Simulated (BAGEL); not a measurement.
**ROHF/6-31G(d) (density fitting with cc-pvqz-jkfit, spherical functions) run of C3H3 (cyclopropenyl radical)**

Aim: the energy change on altering one bond length of C3H3 (cyclopropenyl radical) at ROHF/6-31G* (density fitting with cc-pvqz-jkfit, spherical functions), from 2 runs. 

The results are computed with BAGEL 1.2.2.

1 further run of the same task is left out (set aside as unsound or not needed).

**1. The system as given**

C3H3: 6 atoms, total charge 0, spin state doublet. As SMILES, `[CH]1C=C1`. The coordinates come from a PBE0-D4/def2-TZVP relaxation.

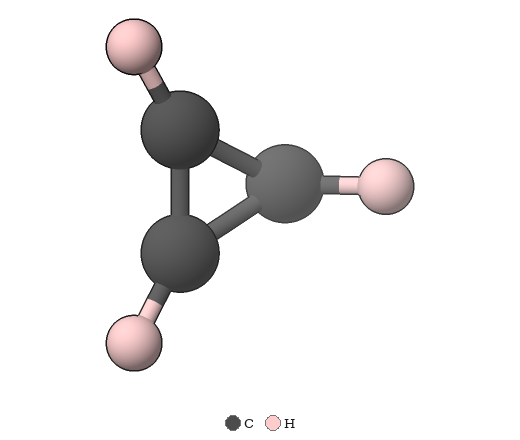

Viewed from a chosen angle; carbon dark grey, hydrogen pink.

**2. A single-point energy at ROHF/6-31G(d) (density fitting with cc-pvqz-jkfit, spherical functions)**

input.json reads:

```json
{ "bagel" : [

{
  "title" : "molecule",
  "basis" : "6-31gs.json",
  "df_basis" : "cc-pvqz-jkfit",
  "angstrom" : "true",
  "geometry" : [
    { "atom" : "C", "xyz" : [   -0.672510,   -0.511460,   -0.389220 ] },
    { "atom" : "C", "xyz" : [    0.569550,    0.236690,   -0.449260 ] },
    { "atom" : "C", "xyz" : [    0.154530,   -0.120620,    0.737460 ] },
    { "atom" : "H", "xyz" : [   -1.684210,   -0.200530,   -0.649440 ] },
    { "atom" : "H", "xyz" : [    1.315420,    0.727680,   -1.051860 ] },
    { "atom" : "H", "xyz" : [    0.317210,   -0.131770,    1.802310 ] }
  ]
},
{ "title" : "rohf", "nopen" : 1 },
{ "title" : "print", "file" : "orbitals.molden", "orbitals" : "true" }

]}
```

The basis set 6-31G* is read from a file made from the Basis Set Exchange's data (not shown).

Launch:

```console
$ BAGEL_NUM_THREADS=1 BAGEL input.json > input.out
```

Standard output:

```text
* using 1 threads per process

  ===============================================================
  ===============================================================

  *** Geometry ***

  { "atom" : "C", "xyz" : [     -1.270860,     -0.966519,     -0.735519 ] },
  { "atom" : "C", "xyz" : [      1.076294,      0.447279,     -0.848978 ] },
  { "atom" : "C", "xyz" : [      0.292019,     -0.227939,      1.393597 ] },
  { "atom" : "H", "xyz" : [     -3.182696,     -0.378947,     -1.227264 ] },
  { "atom" : "H", "xyz" : [      2.485784,      1.375116,     -1.987727 ] },
  { "atom" : "H", "xyz" : [      0.599440,     -0.249009,      3.405872 ] },

  Number of auxiliary basis functions:      471

  Since a DF basis is specified, we compute 2- and 3-index integrals:
    o Being stored without compression. Storage requirement is 0.009 GB

  Number of basis functions:       48
  Number of electrons      :       21

    * METHOD: MOLECULE                             0.11

  *** Open-shell HF ***

  === Nuclear Repulsion ===
    58.2705417905

      * DIIS with orbital gradients will be used.

  === ROHF iteration (6-31gs.json) ===
      0       -115.11281845          0.03832631           0.04
      1       -115.17686310          0.01428736           0.04
      2       -115.18583740          0.00581839           0.03
      3       -115.18774538          0.00187628           0.02
      4       -115.18837514          0.00070920           0.02
      5       -115.18858223          0.00036728           0.02
      6       -115.18863408          0.00004952           0.02
      7       -115.18868804          0.00001755           0.02
      8       -115.18869047          0.00000449           0.03
      9       -115.18869150          0.00000166           0.02
     10       -115.18869197          0.00000055           0.04
     11       -115.18869204          0.00000017           0.02
     12       -115.18869208          0.00000005           0.02
     13       -115.18869208          0.00000002           0.02
     14       -115.18869208          0.00000001           0.02
    * SCF iteration converged.

    * S^2 (ROHF) is 0.7500

    * Permanent dipole moment:
           (   -0.257416,    -0.390119,    -0.207493) a.u.

    * METHOD: ROHF                                 0.44

    * METHOD: PRINT                                0.00

  ===============================================================
```

Wall time 0.87 s (1 thread of Intel Xeon 6975P-C (Granite Rapids), shared host); peak memory 0.081 GiB.

**3. The distorted shape**

job.json reads:

```json
{ "bagel": [

{
  "title": "molecule",
  "basis": "6-31gs.json",
  "df_basis": "cc-pvqz-jkfit",
  "angstrom": true,
  "geometry": [
    { "atom": "C", "xyz": [    0.136888,   -0.760216,   -0.181034 ] },
    { "atom": "C", "xyz": [    1.378948,   -0.012066,   -0.241074 ] },
    { "atom": "C", "xyz": [    0.963928,   -0.369376,    0.945646 ] },
    { "atom": "H", "xyz": [   -1.684210,   -0.200530,   -0.649440 ] },
    { "atom": "H", "xyz": [    2.124818,    0.478924,   -0.843674 ] },
    { "atom": "H", "xyz": [    1.126608,   -0.380526,    2.010496 ] }
  ]
},
{ "title": "rohf", "nopen": 1 },
{ "title": "print", "file": "orbitals.molden", "orbitals": true }

]}
```

The basis set 6-31G* is read from a file made from the Basis Set Exchange's data (not shown).

Launch:

```console
$ BAGEL_NUM_THREADS=1 BAGEL job.json > job.out
```

Standard output:

```text
* using 1 threads per process

  ===============================================================
  ===============================================================

  *** Geometry ***

  { "atom" : "C", "xyz" : [      0.258681,     -1.436600,     -0.342105 ] },
  { "atom" : "C", "xyz" : [      2.605834,     -0.022801,     -0.455564 ] },
  { "atom" : "C", "xyz" : [      1.821560,     -0.698019,      1.787012 ] },
  { "atom" : "H", "xyz" : [     -3.182696,     -0.378947,     -1.227264 ] },
  { "atom" : "H", "xyz" : [      4.015324,      0.905035,     -1.594313 ] },
  { "atom" : "H", "xyz" : [      2.128981,     -0.719090,      3.799287 ] },

  Number of auxiliary basis functions:      471

  Since a DF basis is specified, we compute 2- and 3-index integrals:
    o Being stored without compression. Storage requirement is 0.009 GB

  Number of basis functions:       48
  Number of electrons      :       21

    * METHOD: MOLECULE                             0.12

  *** Open-shell HF ***

  === Nuclear Repulsion ===
    56.2101967456

      * DIIS with orbital gradients will be used.

  === ROHF iteration (6-31gs.json) ===
      0       -115.02482997          0.03252655           0.02
      1       -115.08061640          0.01223511           0.02
      2       -115.09147867          0.00567061           0.02
      3       -115.09606780          0.00313380           0.02
      4       -115.10019873          0.00243560           0.02
      5       -115.10335762          0.00145468           0.03
      6       -115.10432675          0.00041916           0.02
      7       -115.10538459          0.00011489           0.02
      8       -115.10521549          0.00005295           0.02
      9       -115.10520819          0.00001066           0.02
     10       -115.10523010          0.00000313           0.02
     11       -115.10522674          0.00000120           0.02
     12       -115.10522730          0.00000060           0.03
     13       -115.10522719          0.00000024           0.02
     14       -115.10522731          0.00000007           0.02
     15       -115.10522727          0.00000004           0.02
     16       -115.10522726          0.00000002           0.02
     17       -115.10522726          0.00000000           0.02
    * SCF iteration converged.

    * S^2 (ROHF) is 0.7500

    * Permanent dipole moment:
           (   -1.195347,    -0.525458,    -0.576301) a.u.

    * METHOD: ROHF                                 0.46

    * METHOD: PRINT                                0.00

  ===============================================================
```

Wall time 0.89 s (1 thread of Intel Xeon 6975P-C (Granite Rapids), shared host); peak memory 0.081 GiB.

**4. Results**

At ROHF/6-31G* (density fitting with cc-pvqz-jkfit, spherical functions):

```
                                                         quantity          value
                                        first shape: total energy  -115.18869 Eh
                                       first shape: dipole moment         1.30 D
                                                first shape: ⟨S²⟩          0.750
                                    distorted shape: total energy  -115.10523 Eh
                                   distorted shape: dipole moment         3.63 D
                                            distorted shape: ⟨S²⟩          0.750
energy change with the C1–H4 bond stretched from 1.090 to 1.962 Å       2.271 eV
```

With the C1–H4 bond stretched from 1.090 to 1.962 Å the energy rises by 2.27 eV (219 kJ/mol). The first shape isn't relaxed at this level, so the change isn't measured from a minimum.
